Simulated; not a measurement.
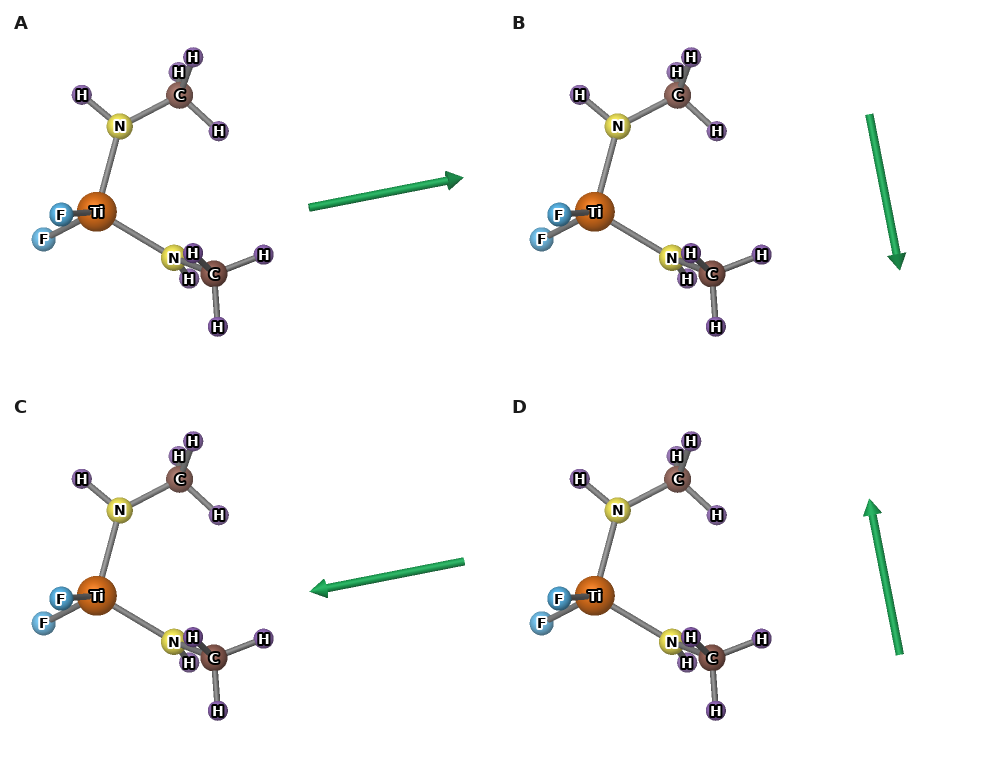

The same molecule four times, each with an arrow. Charge 0, singlet. The geometry was computed by an optimisation with PBE-D4/def2-SVP. No frequency run is at hand to confirm it as a minimum. Level of theory: RKS PBE-D4/def2-SVP.

Question: Which arrow points along the dipole moment, from the negative to the positive end?

Answer: A. The dipole moment is 2.87 D.

Timing: the run behind this (15 atoms in its input) took 14 s of wall time on one NVIDIA H100 GPU, with 2 threads (processor not recorded). The GPU was shared with other jobs. The program was a development build.
